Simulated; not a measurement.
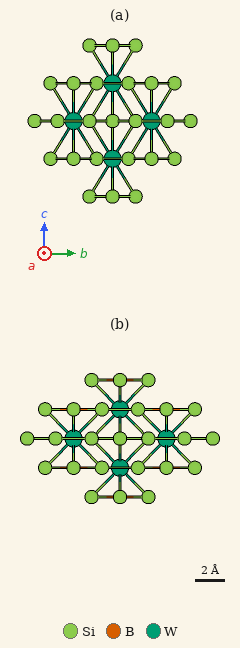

The structure of solid Si$_{4}$BW (a generated structure, set up in I4/mmm) (coarse preliminary run) before (top) and after (bottom) a relaxation, at one scale.

The picture is a ball-and-stick view of the conventional cell (2 times the calculation's cell), seen along the a axis. Lengths and directions refer to the drawn axes.

The calculation used DFT PBE, scalar-relativistic, plane waves, PAW. Settings: plane-wave cutoff 420 eV; k-point mesh 4 × 4 × 4; occupations gaussian; smearing width 0.1 eV; no spin polarisation; cell and atoms relaxed; force threshold 0.04 eV/Å; at most 70 steps.

**Summarise the run.**

The energy falls by 5.961 eV per cell of the calculation in 11 accepted moves (15 points after the start). Largest force component: 9.2 eV/Å at the start, 0.011 eV/Å at the end. Pressure: 28.97 GPa at the start and 0.00 GPa at the end. The line search rejected the trial step at point 11 of the run, counted from 0. The SCF was repeated 3 times at an unchanged geometry on a basis and grid sized afresh for the cell, which shifted the energy by 20.3 meV per cell of the calculation at most. The largest moves relative to the cell, 0.068 Å, are those of Si atoms. W and B stay in place. The drawn cell changes as follows: a = b 5.535 → 6.591 Å (+19.1 %), c 5.362 → 4.151 Å (−22.6 %); the volume changes by +9.8 %. Some distances before and after: B–W 2.681 → 2.075 Å, Si–W 2.990 → 3.535 Å, Si–Si 2.314 → 2.851 Å, B–Si 1.636 → 2.016 Å. Among the angles between lasting bonds that change: W–Si–W 117.2° → 91.7°, Si–Si–W 121.4° → 134.2°. The space group stays I4/mmm (No. 139).

Cost: the PBE cell relaxation behind this (6 atoms in its input) took 61 s of wall time on one thread of AMD EPYC (Zen 3), with a peak memory of 0.4 GiB. The command was `dft run input.yaml --threads 1 --pin off --max-ram 2560MiB --backend cpu --events-out ev --progress --plain --runs-dir out`. The host was shared, and the program was a development build.
